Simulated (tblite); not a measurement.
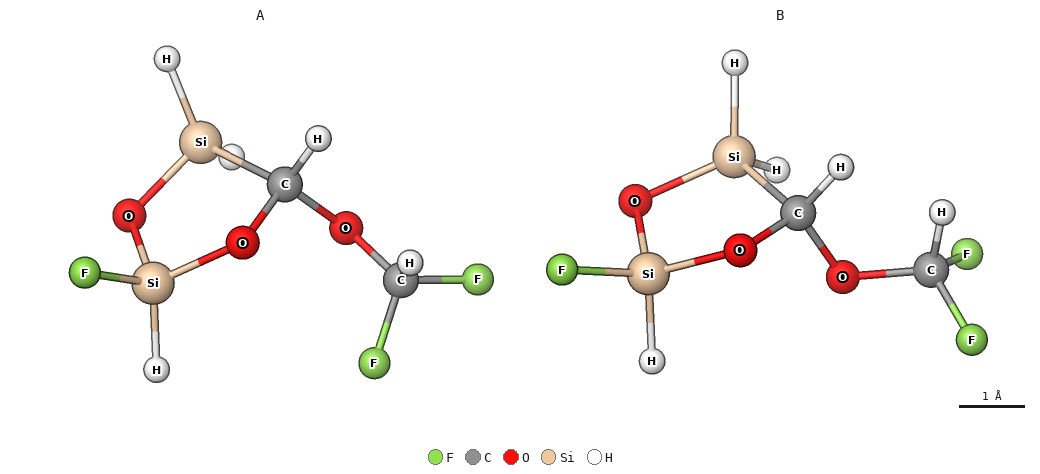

Two geometries of C2H5F3O3Si2, drawn at one scale. One is the start of a relaxation, the other its converged end. Style: ball-and-stick. Shown at a tilt.

Level of theory: GFN2-xTB geometry optimisation, gas phase (tblite). 

**Which geometry has the lower energy?**

Structure A is the relaxed one. An F atom moves most after the best rigid fit: 1.34 Å. By element the largest moves are F 1.34 Å, H 0.99 Å, O 0.92 Å, C 0.51 Å, Si 0.41 Å. Some distances before and after: F–Si 1.685 → 1.592 Å, O–Si 1.706 → 1.637 Å, C–Si 1.878 → 1.941 Å, O–Si 1.686 → 1.630 Å. Among the angles between lasting bonds that change: Si–O–Si 102.1° → 117.3°, H–Si–H 107.1° → 121.0°, C–Si–O 104.4° → 94.4°. Among other motions, torsion angles change about C–O by about 70°, C–O by about 25°. The energy falls by 1.284 eV in 146 geometry steps. Cost: 2.2 s on 1 thread of Arm Neoverse N1, with other jobs on the host.
